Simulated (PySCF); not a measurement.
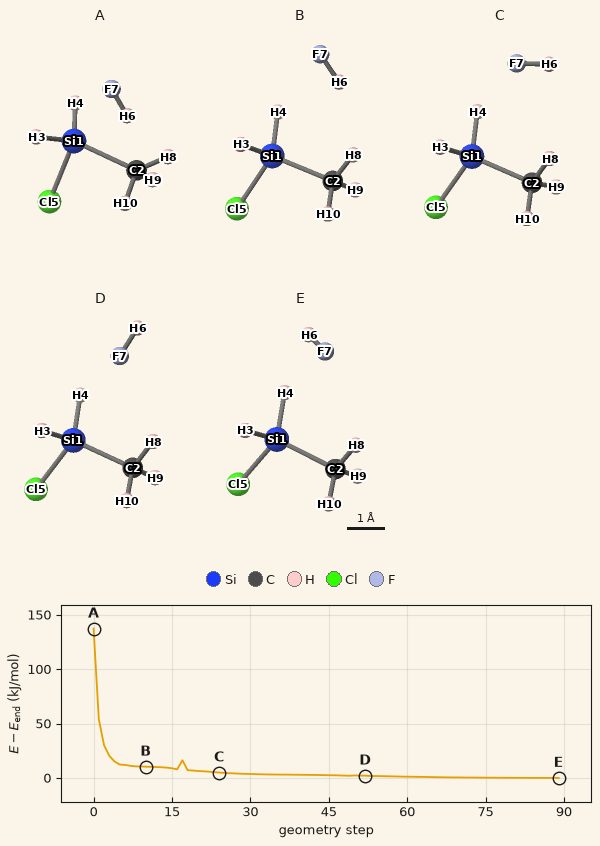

Frames of a relaxation of CH6ClFSi (started from a transition state, displaced along its imaginary mode), marked on the history of the run. Style: ball-and-stick. Shown at a tilt.

Method: RKS PBE0-D4/def2-TZVP, density fitting (PySCF 2.14.0). 

Question: What happens along the run?

Answer: The relaxation stopped without meeting its thresholds, so the last structure isn't shown to be converged. The energy falls by 137.2 kJ/mol in 89 geometry steps. H6 moves most after the best rigid fit: 1.83 Å. By element the largest moves are H 1.83 Å, F 0.79 Å, C 0.44 Å, Si 0.43 Å, Cl 0.42 Å. Near-neighbour distances that change, for instance: C2–H6 1.603 → 3.778 Å, Si1–H6 1.910 → 3.139 Å, Si1–F7 2.091 → 3.180 Å, Si1–C2 1.954 → 1.850 Å. Among the angles between lasting bonds that change: Si1–C2–H8 132.8° → 109.5°, C2–Si1–Cl5 95.1° → 109.7°, H3–Si1–H4 118.1° → 109.1°. Cost: 17 min on 4 threads of Arm Neoverse V1 (shared host). From step 0 to 10: H and F atoms move most (1.12 Å), energy −126.9 kJ/mol. From step 10 to 24: H6 moves most (0.55 Å), energy −5.36 kJ/mol. From step 24 to 52: H6 moves most (0.58 Å), energy −2.85 kJ/mol. From step 52 to 89: H6 moves most (0.87 Å), energy −2.13 kJ/mol.
